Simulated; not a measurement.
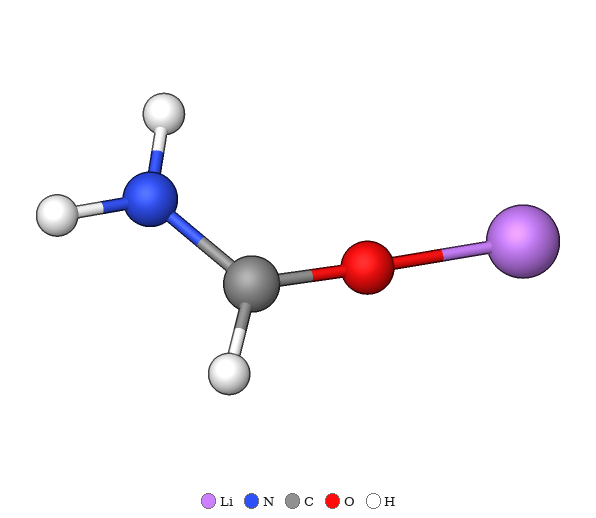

The picture shows the input geometry.

Input file:

```yaml
crystal:
  periodic: [false, false, false]
  atoms:
    - {symbol: Li, position_ang: [-0.140700, 0.130500, -2.816600]}
    - {symbol: N, position_ang: [0.380300, 0.316300, 0.934000]}
    - {symbol: C, position_ang: [-0.320300, -0.347500, 0.048800]}
    - {symbol: O, position_ang: [-0.259600, -0.151200, -1.172500]}
    - {symbol: H, position_ang: [1.022000, 1.042100, 0.634400]}
    - {symbol: H, position_ang: [0.311000, 0.126200, 1.923700]}
    - {symbol: H, position_ang: [-0.992800, -1.116300, 0.448300]}
basis:
  gaussian: {orbitals: def2-SVP}
total_charge: 1
hamiltonian: {xc: pbe, dispersion: d4}
relax: {f_tol: 0.03, max_steps: 250}
```

Command:

```sh
dft run in.yaml --threads 2 --pin off --events-out ev --progress --plain --max-ram 5222MiB
```

Result (its end):

```
783 factors; their error is unknown
mean field -4814.20445933 eV, -176.9187506953 hartree, gradient 1.6e-5 eV, S^2 0.000000; 1 other end points of the search recorded, 0 dependent functions left out
the calculation of the forces begins
reference -4814.20450778 eV, -176.9187524759 hartree; 13, 13 occupied and 53, 53 virtual orbitals, 783 factors
Total energy: -4814.27841700 eV, -176.9214685895 hartree
Atom 0 at    -0.271482     0.008059    -2.917136 Å, force     0.000131     0.000413    -0.002034 eV/Å
Atom 1 at     0.392444     0.322510     0.979670 Å, force    -0.004434    -0.004624    -0.004132 eV/Å
Atom 2 at    -0.285490    -0.310908     0.027433 Å, force     0.009603     0.011451    -0.008319 eV/Å
Atom 3 at    -0.175004    -0.065399    -1.194927 Å, force    -0.001914    -0.003774     0.012700 eV/Å
Atom 4 at     1.058618     1.065636     0.744492 Å, force    -0.000019     0.000372    -0.000352 eV/Å
Atom 5 at     0.263020     0.081116     1.965506 Å, force     0.000453     0.000244     0.000469 eV/Å
Atom 6 at    -0.982206    -1.100914     0.395061 Å, force    -0.003820    -0.004083     0.001669 eV/Å
Dipole moment:    -0.037190     0.067515    -1.044616 e Å
```

Timing: the calculation behind this (7 atoms in its input) needed 11 s of wall time on 2 threads of Arm Neoverse V1. The host was shared, so the time is rough. The program was a development build.
